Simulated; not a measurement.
**Molecular dynamics of SiNH6ClF2 (part 5 of 5)**

The same run, continued: SiNH6ClF2; RKS BLYP-D4/cc-pVDZ. It belongs to a series of runs on one base structure; here: dynamics from the highest image of the converged band.

Geometry of the input (Å):
```
Si -0.7110  -0.6099  -0.3897
Cl 1.5209  -1.5608  0.4603
H  -0.4377  -1.6577  -1.4389
H  -1.8037  -1.1422  0.4800
N  -0.9083  0.7617  -1.4253
H  0.7247  0.7986  1.5438
F  -0.3646  0.6255  1.0472
H  1.8617  -0.3498  1.3346
F  1.7787  0.7183  1.8955
H  -0.6889  0.6924  -2.4205
H  -0.9718  1.7239  -1.0870
```

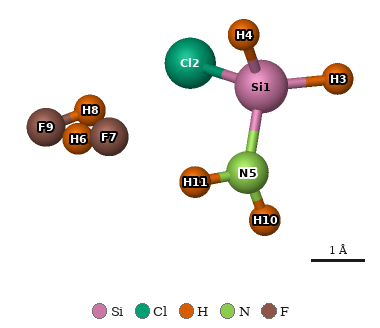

**Figure 1.** The geometry at step 170 of the log (ball-and-stick view, seen at a tilt; atoms are numbered from 1 in the order of the input).

### Trajectory as extended XYZ, continued
```
11
Properties=species:S:1:pos:R:3:forces:R:3 step=137 time_fs=68.5 energy=-27422.83095 temperature=729.9
Si   -0.5489   -0.9691   -0.6143   -0.8691  -0.8740   0.1063
Cl    1.2922   -1.5016    0.2992    1.1865  -0.2734   0.3913
H    -0.5016   -1.9627   -1.7651   -0.2478   0.3468   0.1823
H    -1.4882   -1.3324    0.4965   -0.0676   0.0559  -0.2599
N    -0.7593    0.5978   -1.2416   -0.2765   0.5462   1.0972
H     0.3633    1.0562    1.7727    0.9769   0.1113   0.3224
F    -0.4994    1.0962    1.3905   -0.8820   0.1022  -0.1475
H     1.8705   -0.0863    1.5799    0.1393   0.7575   0.2015
F     1.9675    0.8018    2.0051   -0.2781  -0.7477  -0.2220
H    -0.5127    0.7208   -2.1934    0.4392   0.4298  -1.4559
H    -0.6083    1.4291   -0.6440   -0.1206  -0.4546  -0.2157
11
Properties=species:S:1:pos:R:3:forces:R:3 step=140 time_fs=70.0 energy=-27422.81239 temperature=714.4
Si   -0.5468   -0.9822   -0.6213   -1.1453  -0.9315  -0.1127
Cl    1.2845   -1.4978    0.2930    1.3536  -0.3263   0.4676
H    -0.5228   -1.9520   -1.7974   -0.1817   0.2938   0.2922
H    -1.4913   -1.3520    0.4927    0.0028   0.0906  -0.3421
N    -0.7476    0.5885   -1.2373   -0.5297  -0.4653   0.8539
H     0.3852    1.0611    1.7929   -0.0877   0.1891  -0.1624
F    -0.5040    1.1133    1.4020    0.2314   0.0166   0.3154
H     1.8576   -0.0881    1.5656    0.2267   1.1716   0.4194
F     1.9745    0.8069    2.0107   -0.4284  -1.2003  -0.4761
H    -0.5027    0.7469   -2.1786    0.5224   0.5050  -1.6503
H    -0.5972    1.3536   -0.5998    0.0360   0.6565   0.3950
11
Properties=species:S:1:pos:R:3:forces:R:3 step=143 time_fs=71.5 energy=-27422.81624 temperature=717.4
Si   -0.5457   -0.9960   -0.6283   -1.3047  -0.9228  -0.3432
Cl    1.2777   -1.4943    0.2872    1.4745  -0.3770   0.5244
H    -0.5478   -1.9350   -1.8236   -0.1144   0.1551   0.3028
H    -1.4944   -1.3698    0.4817    0.0121   0.1038  -0.3359
N    -0.7367    0.5786   -1.2319   -0.2776  -0.4634  -0.7409
H     0.4058    1.0701    1.8099   -0.8964   0.2623  -0.5086
F    -0.5085    1.1304    1.4138    1.0629  -0.0579   0.6550
H     1.8494   -0.0659    1.5597    0.2459   0.8725   0.3097
F     1.9811    0.8107    2.0158   -0.4716  -0.9338  -0.3862
H    -0.4822    0.7832   -2.1961    0.1635   0.2229  -0.0519
H    -0.5855    1.2911   -0.5478    0.1057   1.1384   0.5748
11
Properties=species:S:1:pos:R:3:forces:R:3 step=146 time_fs=73.0 energy=-27422.79616 temperature=700.0
Si   -0.5456   -1.0105   -0.6356   -1.3383  -0.8256  -0.5620
Cl    1.2718   -1.4910    0.2817    1.5390  -0.4279   0.5552
H    -0.5753   -1.9149   -1.8434   -0.0538  -0.0445   0.2193
H    -1.4974   -1.3854    0.4636   -0.0399   0.0959  -0.2443
N    -0.7261    0.5681   -1.2276    0.1171   0.5870  -1.2539
H     0.4082    1.0846    1.8164   -1.0394   0.2781  -0.5324
F    -0.5118    1.1475    1.4263    1.1964  -0.0690   0.7019
H     1.8464   -0.0259    1.5600    0.1667  -0.0235  -0.1171
F     1.9871    0.8134    2.0205   -0.3695  -0.0523   0.0391
H    -0.4581    0.8241   -2.2152   -0.1615  -0.1635   1.3570
H    -0.5718    1.2515   -0.4850   -0.0167   0.6453  -0.1628
11
Properties=species:S:1:pos:R:3:forces:R:3 step=149 time_fs=74.5 energy=-27422.74958 temperature=660.5
Si   -0.5465   -1.0257   -0.6434   -1.2956  -0.6083  -0.7542
Cl    1.2668   -1.4880    0.2765    1.5642  -0.4770   0.5691
H    -0.6040   -1.8957   -1.8585    0.0000  -0.2607   0.0771
H    -1.5013   -1.3989    0.4403   -0.1310   0.0709  -0.0964
N    -0.7154    0.5585   -1.2250    0.3112   1.5217  -0.5037
H     0.3893    1.1049    1.8120   -0.4133   0.2183  -0.2211
F    -0.5138    1.1644    1.4397    0.5515  -0.0131   0.4331
H     1.8468    0.0135    1.5576    0.0266  -1.0024  -0.6441
F     1.9927    0.8162    2.0252   -0.1941   0.9324   0.5709
H    -0.4371    0.8619   -2.2069   -0.2335  -0.3742   1.6643
H    -0.5586    1.2255   -0.4261   -0.1859  -0.0076  -1.0949
11
Properties=species:S:1:pos:R:3:forces:R:3 step=152 time_fs=76.0 energy=-27422.73700 temperature=649.5
Si   -0.5484   -1.0413   -0.6517   -1.2491  -0.2997  -0.9208
Cl    1.2628   -1.4852    0.2717    1.5750  -0.5232   0.5775
H    -0.6327   -1.8820   -1.8720    0.0523  -0.4372  -0.0597
H    -1.5080   -1.4109    0.4150   -0.2209   0.0385   0.0584
N    -0.7043    0.5512   -1.2231    0.1620   1.5907   0.7978
H     0.3627    1.1299    1.8032    0.8023   0.1123   0.3041
F    -0.5152    1.1814    1.4534   -0.6641   0.0681  -0.0587
H     1.8480    0.0329    1.5422    0.0105  -1.0159  -0.6593
F     1.9981    0.8198    2.0305   -0.1714   0.9646   0.5848
H    -0.4206    0.8920   -2.1646   -0.0261  -0.2584   0.8620
H    -0.5492    1.2001   -0.3898   -0.2704  -0.2398  -1.4861
11
Properties=species:S:1:pos:R:3:forces:R:3 step=155 time_fs=77.5 energy=-27422.74455 temperature=655.8
Si   -0.5512   -1.0572   -0.6608   -1.2458   0.0103  -1.0629
Cl    1.2597   -1.4828    0.2672    1.5814  -0.5648   0.5849
H    -0.6603   -1.8777   -1.8867    0.1082  -0.5244  -0.1225
H    -1.5194   -1.4221    0.3908   -0.2649   0.0140   0.1655
N    -0.6929    0.5462   -1.2200   -0.3160   0.7333   2.0400
H     0.3524    1.1574    1.8005    1.4615   0.0511   0.5645
F    -0.5173    1.1985    1.4672   -1.2991   0.0868  -0.3200
H     1.8497    0.0320    1.5136    0.1489  -0.0842  -0.0682
F     2.0033    0.8246    2.0365   -0.3429   0.0513  -0.0187
H    -0.4043    0.9173   -2.1050    0.4105   0.1891  -0.6790
H    -0.5455    1.1704   -0.3842   -0.2418   0.0375  -1.0836
11
Properties=species:S:1:pos:R:3:forces:R:3 step=158 time_fs=79.0 energy=-27422.74214 temperature=653.8
Si   -0.5551   -1.0730   -0.6707   -1.2829   0.2269  -1.1591
Cl    1.2576   -1.4807    0.2631    1.5728  -0.5978   0.5900
H    -0.6855   -1.8844   -1.9038    0.1678  -0.5016  -0.0788
H    -1.5364   -1.4329    0.3701   -0.2345   0.0090   0.1896
N    -0.6821    0.5424   -1.2139   -0.7255  -0.3728   1.8325
H     0.3710    1.1862    1.8090    0.6311   0.0534   0.2411
F    -0.5208    1.2156    1.4806   -0.4337   0.0339  -0.0296
H     1.8546    0.0290    1.4835    0.2515   0.7065   0.4917
F     2.0081    0.8293    2.0424   -0.5020  -0.7283  -0.5995
H    -0.3795    0.9463   -2.0589    0.6718   0.4317  -1.5534
H    -0.5468    1.1422   -0.4007   -0.1164   0.7391   0.0753
11
Properties=species:S:1:pos:R:3:forces:R:3 step=161 time_fs=80.5 energy=-27422.73967 temperature=651.8
Si   -0.5599   -1.0887   -0.6814   -1.3192   0.3227  -1.1772
Cl    1.2565   -1.4790    0.2594    1.5244  -0.6228   0.5818
H    -0.7071   -1.9018   -1.9225    0.2240  -0.3889   0.0468
H    -1.5583   -1.4435    0.3533   -0.1344   0.0241   0.1336
N    -0.6723    0.5380   -1.2052   -0.5510  -0.5629  -0.0556
H     0.4025    1.2160    1.8224   -0.6253   0.0327  -0.2141
F    -0.5247    1.2328    1.4940    0.8503   0.0093   0.3906
H     1.8646    0.0402    1.4633    0.2386   0.8762   0.6602
F     2.0123    0.8333    2.0477   -0.5381  -0.8873  -0.7850
H    -0.3412    0.9831   -2.0434    0.3450  -0.1179  -0.7491
H    -0.5506    1.1297   -0.4156   -0.0142   1.3149   1.1680
11
Properties=species:S:1:pos:R:3:forces:R:3 step=164 time_fs=82.0 energy=-27422.75119 temperature=661.6
Si   -0.5657   -1.1041   -0.6931   -1.3083   0.3539  -1.1034
Cl    1.2563   -1.4777    0.2560    1.4164  -0.6437   0.5476
H    -0.7239   -1.9275   -1.9401    0.2671  -0.2336   0.1926
H    -1.5830   -1.4536    0.3393    0.0013   0.0515   0.0318
N    -0.6633    0.5330   -1.1964   -0.0198   0.4626  -1.0960
H     0.4217    1.2464    1.8317   -1.2633  -0.0253  -0.4178
F    -0.5277    1.2500    1.5078    1.4897   0.0428   0.5818
H     1.8797    0.0693    1.4567    0.1332   0.4452   0.3853
F     2.0159    0.8364    2.0521   -0.4437  -0.4406  -0.5123
H    -0.2957    1.0171   -2.0433   -0.1849  -0.8985   0.4564
H    -0.5551    1.1439   -0.4076   -0.0878   0.8857   0.9339
11
Properties=species:S:1:pos:R:3:forces:R:3 step=167 time_fs=83.5 energy=-27422.76326 temperature=671.9
Si   -0.5726   -1.1192   -0.7056   -1.2318   0.4068  -0.9470
Cl    1.2569   -1.4768    0.2529    1.2569  -0.6600   0.4875
H    -0.7350   -1.9583   -1.9537    0.2917  -0.0828   0.2985
H    -1.6078   -1.4625    0.3260    0.1298   0.0774  -0.0712
N    -0.6543    0.5286   -1.1892    0.3183   1.6987  -0.6050
H     0.4150    1.2763    1.8325   -1.0514  -0.0808  -0.3178
F    -0.5291    1.2673    1.5223    1.2532   0.0951   0.4886
H     1.8976    0.1073    1.4577   -0.0178  -0.3856  -0.2475
F     2.0190    0.8390    2.0560   -0.2670   0.4077   0.1311
H    -0.2539    1.0325   -2.0347   -0.4577  -1.2530   0.9508
H    -0.5616    1.1759   -0.3810   -0.2241  -0.2237  -0.1681
11
Properties=species:S:1:pos:R:3:forces:R:3 step=170 time_fs=85.0 energy=-27422.76485 temperature=673.4
Si   -0.5804   -1.1341   -0.7188   -1.1014   0.5496  -0.7318
Cl    1.2584   -1.4762    0.2502    1.0785  -0.6682   0.4146
H    -0.7399   -1.9909   -1.9609    0.2992   0.0318   0.3289
H    -1.6298   -1.4698    0.3112    0.2172   0.0882  -0.1395
N    -0.6449    0.5268   -1.1829    0.1908   2.0077   0.3809
H     0.3871    1.3046    1.8269    0.0548  -0.1011   0.0595
F    -0.5292    1.2846    1.5373    0.1183   0.1144   0.1171
H     1.9151    0.1374    1.4535   -0.1133  -0.9502  -0.7275
F     2.0218    0.8420    2.0600   -0.1439   0.9869   0.6226
H    -0.2212    1.0217   -2.0070   -0.3354  -1.0399   0.5917
H    -0.5727    1.2037   -0.3574   -0.2649  -1.0193  -0.9165
11
Properties=species:S:1:pos:R:3:forces:R:3 step=173 time_fs=86.5 energy=-27422.77581 temperature=682.8
Si   -0.5890   -1.1485   -0.7326   -0.9276   0.7981  -0.4804
Cl    1.2605   -1.4761    0.2477    0.9131  -0.6681   0.3426
H    -0.7383   -2.0229   -1.9613    0.2935   0.0942   0.2738
H    -1.6472   -1.4753    0.2935    0.2433   0.0764  -0.1520
N    -0.6353    0.5280   -1.1759   -0.4047   1.1408   1.3334
H     0.3610    1.3307    1.8227    1.4286  -0.0876   0.4820
F    -0.5291    1.3021    1.5524   -1.2682   0.0836  -0.3210
H     1.9305    0.1487    1.4351   -0.0850  -0.5883  -0.4254
F     2.0244    0.8460    2.0646   -0.1736   0.6354   0.3234
H    -0.1951    0.9894   -1.9677    0.1938  -0.3597  -0.4521
H    -0.5893    1.2107   -0.3523   -0.2131  -1.1248  -0.9244
11
Properties=species:S:1:pos:R:3:forces:R:3 step=176 time_fs=88.0 energy=-27422.79963 temperature=703.1
Si   -0.5984   -1.1623   -0.7468   -0.7014   1.1087  -0.2052
Cl    1.2631   -1.4764    0.2454    0.7720  -0.6594   0.2791
H    -0.7304   -2.0529   -1.9558    0.2763   0.1025   0.1433
H    -1.6595   -1.4791    0.2727    0.1997   0.0402  -0.1029
N    -0.6263    0.5309   -1.1670   -1.0376  -0.3733   1.3840
H     0.3632    1.3548    1.8281    1.3931  -0.1163   0.4495
F    -0.5303    1.3197    1.5672   -1.2291   0.0751  -0.3315
H     1.9440    0.1480    1.4083   -0.0335   0.1958   0.3043
F     2.0269    0.8508    2.0696   -0.2584  -0.1436  -0.4147
H    -0.1647    0.9493   -1.9380    0.7413   0.2613  -1.3433
H    -0.6105    1.1947   -0.3658   -0.1225  -0.4910  -0.1627
11
Properties=species:S:1:pos:R:3:forces:R:3 step=179 time_fs=89.5 energy=-27422.80595 temperature=708.2
Si   -0.6083   -1.1752   -0.7612   -0.4114   1.4145   0.0783
Cl    1.2662   -1.4771    0.2433    0.6431  -0.6430   0.2226
H    -0.7166   -2.0808   -1.9473    0.2480   0.0702  -0.0328
H    -1.6676   -1.4821    0.2497    0.0944  -0.0152  -0.0035
N    -0.6189    0.5332   -1.1562   -0.9028  -1.6246  -0.3739
H     0.3930    1.3764    1.8425   -0.0153  -0.2138   0.0246
F    -0.5329    1.3373    1.5817    0.1891   0.1262   0.0404
H     1.9567    0.1509    1.3875   -0.0407   0.6296   0.7517
F     2.0290    0.8554    2.0741   -0.2975  -0.5758  -0.8761
H    -0.1197    0.9136   -1.9348    0.5446   0.2224  -0.8771
H    -0.6344    1.1689   -0.3820   -0.0516   0.6097   1.0459
11
Properties=species:S:1:pos:R:3:forces:R:3 step=182 time_fs=91.0 energy=-27422.75749 temperature=667.2
Si   -0.6185   -1.1870   -0.7754   -0.0720   1.6557   0.3377
Cl    1.2698   -1.4782    0.2413    0.5049  -0.6247   0.1660
H    -0.6974   -2.1073   -1.9395    0.2091   0.0268  -0.2032
H    -1.6738   -1.4855    0.2266   -0.0420  -0.0759   0.1131
N    -0.6127    0.5331   -1.1460   -0.2085  -1.8939  -2.1443
H     0.4231    1.3933    1.8576   -1.1377  -0.2891  -0.2945
F    -0.5352    1.3552    1.5961    1.3127   0.1693   0.3189
H     1.9685    0.1664    1.3820   -0.0852   0.5202   0.6809
F     2.0308    0.8594    2.0777   -0.2821  -0.4673  -0.8149
H    -0.0639    0.8823   -1.9491   -0.2152  -0.0886   0.4161
H    -0.6594    1.1552   -0.3771    0.0159   1.0675   1.4240
11
Properties=species:S:1:pos:R:3:forces:R:3 step=185 time_fs=92.5 energy=-27422.72756 temperature=641.2
Si   -0.6288   -1.1976   -0.7894    0.2628   1.7783   0.5472
Cl    1.2736   -1.4796    0.2394    0.3510  -0.6088   0.1074
H    -0.6738   -2.1331   -1.9360    0.1621   0.0139  -0.3083
H    -1.6808   -1.4904    0.2060   -0.1584  -0.1240   0.1976
N    -0.6069    0.5302   -1.1388    0.1355  -1.1314  -1.9785
H     0.4302    1.4042    1.8668   -1.3410  -0.2901  -0.3443
F    -0.5361    1.3732    1.6110    1.4977   0.1689   0.3459
H     1.9784    0.1924    1.3904   -0.1312  -0.0416   0.1355
F     2.0323    0.8629    2.0804   -0.2305   0.0869  -0.2708
H    -0.0122    0.8495   -1.9553   -0.7447  -0.1433   1.2372
H    -0.6839    1.1624   -0.3441    0.1967   0.2912   0.3312
11
Properties=species:S:1:pos:R:3:forces:R:3 step=188 time_fs=94.0 energy=-27422.69182 temperature=610.5
Si   -0.6389   -1.2068   -0.8030    0.5215   1.7531   0.7084
Cl    1.2776   -1.4815    0.2376    0.1962  -0.5914   0.0521
H    -0.6466   -2.1584   -1.9390    0.1088   0.0662  -0.3114
H    -1.6910   -1.4980    0.1894   -0.2039  -0.1470   0.2057
N    -0.6010    0.5256   -1.1346   -0.1186  -0.4352  -0.7971
H     0.4100    1.4089    1.8691   -0.5693  -0.2359  -0.1323
F    -0.5354    1.3914    1.6262    0.6973   0.1336   0.1215
H     1.9856    0.2174    1.4015   -0.1586  -0.6933  -0.5329
F     2.0335    0.8665    2.0828   -0.1765   0.7213   0.3996
H     0.0242    0.8141   -1.9363   -0.7182   0.0870   1.2020
H    -0.7040    1.1755   -0.3041    0.4212  -0.6584  -0.9157
11
Properties=species:S:1:pos:R:3:forces:R:3 step=191 time_fs=95.5 energy=-27422.64604 temperature=571.3
Si   -0.6485   -1.2146   -0.8161    0.6676   1.5929   0.8364
Cl    1.2818   -1.4837    0.2358    0.0630  -0.5670   0.0073
H    -0.6172   -2.1823   -1.9485    0.0498   0.1838  -0.2207
H    -1.7056   -1.5088    0.1772   -0.1589  -0.1414   0.1259
N    -0.5953    0.5201   -1.1316   -0.8414  -0.4410   0.3908
H     0.3788    1.4085    1.8688    0.9246  -0.1958   0.2529
F    -0.5340    1.4097    1.6415   -0.8132   0.1081  -0.2743
H     1.9894    0.2283    1.4021   -0.1506  -0.7780  -0.6195
F     2.0345    0.8709    2.0856   -0.1676   0.7827   0.4847
H     0.0462    0.7809   -1.8926   -0.1047   0.4928   0.4230
H    -0.7153    1.1755   -0.2826    0.5316  -1.0372  -1.4065
11
Properties=species:S:1:pos:R:3:forces:R:3 step=194 time_fs=97.0 energy=-27422.62903 temperature=556.9
Si   -0.6577   -1.2213   -0.8285    0.7281   1.3468   0.9399
Cl    1.2860   -1.4862    0.2340   -0.0357  -0.5347  -0.0218
H    -0.5867   -2.2022   -1.9627   -0.0142   0.3294  -0.0840
H    -1.7234   -1.5225    0.1676   -0.0482  -0.1125  -0.0117
N    -0.5910    0.5140   -1.1281   -1.6198  -1.0360   0.8850
H     0.3664    1.4038    1.8736    1.6843  -0.2124   0.4403
F    -0.5334    1.4282    1.6565   -1.5660   0.1207  -0.4786
H     1.9900    0.2237    1.3905   -0.1186  -0.2224  -0.0165
F     2.0353    0.8762    2.0889   -0.2108   0.2005  -0.1288
H     0.0664    0.7582   -1.8402    0.7450   0.8536  -0.5415
H    -0.7154    1.1542   -0.2899    0.4559  -0.7332  -0.9823
11
Properties=species:S:1:pos:R:3:forces:R:3 step=197 time_fs=98.5 energy=-27422.65310 temperature=576.6
Si   -0.6663   -1.2268   -0.8402    0.7715   1.0747   1.0204
Cl    1.2902   -1.4891    0.2322   -0.1040  -0.4979  -0.0334
H    -0.5565   -2.2150   -1.9787   -0.0800   0.4517   0.0399
H    -1.7423   -1.5386    0.1577    0.0759  -0.0730  -0.1542
N    -0.5890    0.5062   -1.1235   -1.5047  -1.8313  -0.3331
H     0.3870    1.3946    1.8871    0.6081  -0.1760   0.1866
F    -0.5345    1.4468    1.6711   -0.4659   0.0672  -0.2492
H     1.9880    0.2141    1.3785   -0.0934   0.3218   0.5806
F     2.0359    0.8816    2.0920   -0.2685  -0.3748  -0.7459
H     0.1014    0.7532   -1.7979    0.8675   0.8149  -0.6623
H    -0.7060    1.1182   -0.3168    0.1935   0.2227   0.3507
11
Properties=species:S:1:pos:R:3:forces:R:3 step=200 time_fs=100.0 energy=-27422.61551 temperature=545.1
Si   -0.6743   -1.2316   -0.8511    0.8612   0.8130   1.0785
Cl    1.2943   -1.4923    0.2304   -0.1612  -0.4660  -0.0329
H    -0.5280   -2.2181   -1.9940   -0.1413   0.5079   0.1068
H    -1.7596   -1.5563    0.1446    0.1638  -0.0355  -0.2542
N    -0.5893    0.4956   -1.1194   -0.4492  -2.0982  -2.3692
H     0.4202    1.3818    1.9045   -0.8319  -0.0379  -0.1396
F    -0.5360    1.4655    1.6853    1.0006  -0.0829   0.0533
H     1.9840    0.2108    1.3783   -0.0806   0.4587   0.7337
F     2.0362    0.8867    2.0943   -0.3123  -0.5452  -0.9211
H     0.1533    0.7651   -1.7685    0.0262   0.3526   0.0616
H    -0.6925    1.0871   -0.3360   -0.0754   1.1335   1.6831
```

### Results in brief

| quantity | value |
| --- | --- |
| outcome | finished |
| mean temperature over the second half | 658 K |
| trajectory | 200 steps, 100 fs |
| ensemble | nve |
| temperature in the input | 300.0 K |
| time step | 0.5 fs |
| potential energy (last step) | −27422.6158 eV |
| mean-field energy (last step) | −27422.1945 eV |
| largest force (length of the vector) (last step) | 3.196 eV/Å |
| hardware | 2 threads of Intel Xeon (Sapphire Rapids), 16 GiB of memory available, shared host |
| wall time | 4.6 min (CPU time 9 min) |
| peak memory | 0.17 GiB |

### Remarks

So short a trajectory is not equilibrated.
